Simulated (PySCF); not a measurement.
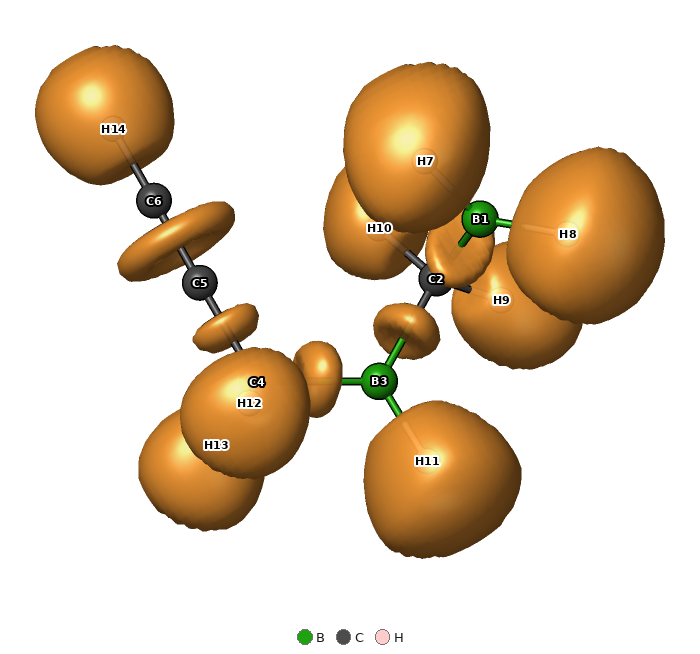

Figure. C₄H₈B₂. Isosurface of the electron localisation function at 0.85 (orange), seen across its widest extent. Only the valence region is drawn (cores and ρ < 0.01 e/Å³ removed).

Geometry: GFN2-xTB.

These are results of PySCF 2.14.0, PBE0/pcSseg-1, SCF density, gas phase, non-relativistic, not measurements.

```xyz
14

B     2.0377   -0.1217    0.2124
C     0.9796   -0.3427   -0.9236
B    -0.1873   -1.1672   -0.2713
C    -1.4203   -0.4593    0.4240
C    -1.4353    0.9868    0.3802
C    -1.4343    2.1823    0.3214
H     1.9200    0.7748    0.9540
H     2.9306   -0.8667    0.3429
H     1.4129   -0.8941   -1.7569
H     0.6002    0.6190   -1.2680
H    -0.1584   -2.3407   -0.2663
H    -1.4557   -0.7725    1.4747
H    -2.3529   -0.8287   -0.0186
H    -1.4376    3.2302    0.2834
```

Describe the localisation domains.

Answer. The ELF exceeds this value in three regions between bonded B–C atoms (shared pairs), two regions between bonded C–C atoms (shared pairs) and eight regions around hydrogen nuclei.

Values along some short contacts:
C–C (1.20 Å): the ELF peaks at about 0.85 between the atoms: a multiple bond. C–B (1.57 Å): the ELF peaks at about 0.95 between the atoms (localised, covalent bonding).

Time and hardware: the PBE0/pcSseg-1 NMR shielding run behind this (14 atoms in its input) took 19 s of wall time on one thread of Arm Neoverse V1, with a peak memory of 0.65 GiB. The host was shared with other jobs.
